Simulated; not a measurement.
# Layer-resolved density of states of 1T-CoCl₂ under 1T-VTe₂

The density of states of 1T-CoCl₂ under 1T-VTe₂, projected onto the atoms of each layer (PBEsol+U-D3(BJ), 18 × 18 k-points in the plane). Symbols along the top name the layers, the dashed line is the Fermi level. The brightest or darkest 1 % of values share one colour.

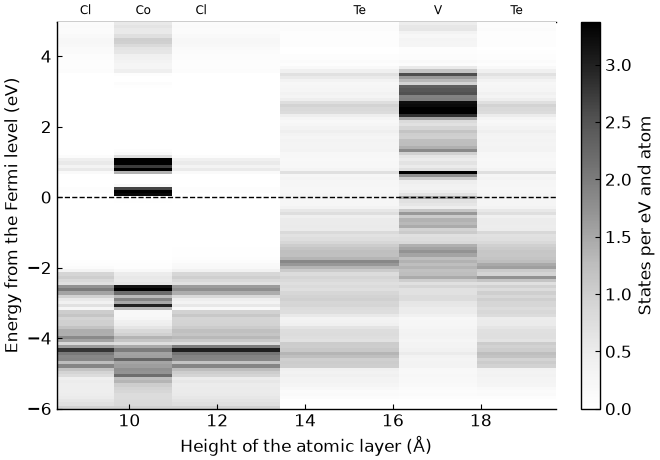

Within 1 eV of the Fermi level several layers, among them the V one at 17.0 Å, have the most states, 1.11 per eV and atom, and the Cl layers at 9.0 and 11.6 Å the fewest, 0.08. Spin–orbit coupling is left out. Both sheets share one cell in the plane, so at least one of them is strained.

Unless a measurement is named, the values are calculated.

Cost of the run (SCF, bands and DOS, PBEsol+U-D3(BJ), spin-polarised, VCoTe2Cl2, 6 atoms, k-mesh 18×18×1, cutoff 420 eV): 11 min of wall time on 4 threads of Arm Neoverse V1, shared host.
